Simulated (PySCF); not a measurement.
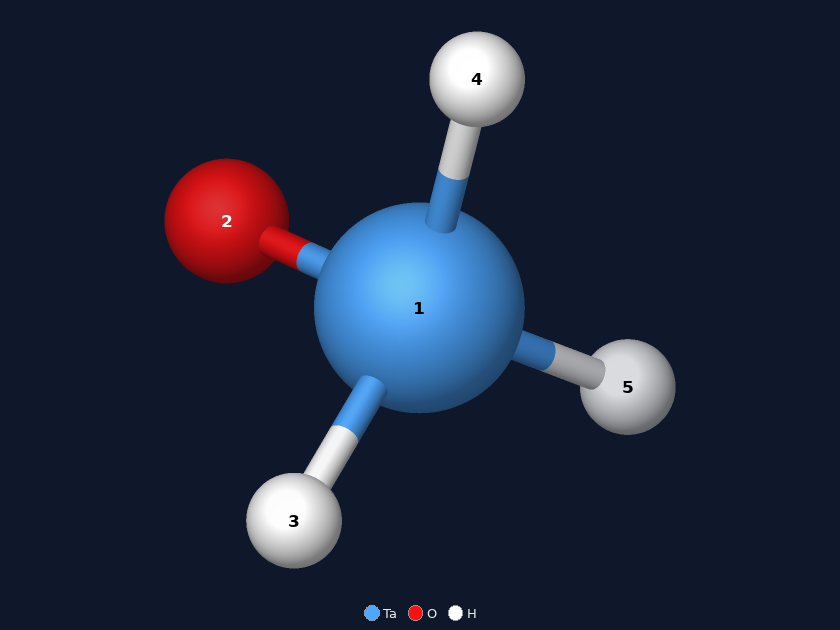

Atoms carry their numbers in the input. Charge 0, singlet. Computed geometry: PBE0/def2-TZVP with core potentials optimisation.

Estimate the angles O2–Ta1–H3, H3–Ta1–H4.

```tsv
angle	degrees
O2–Ta1–H3	103.4
H3–Ta1–H4	114.8
```

The search tried a few shapes and spins; others may lie lower.

Run time: the calculation behind this (5 atoms in its input) took 15 s of wall time on 4 threads (processor not recorded).
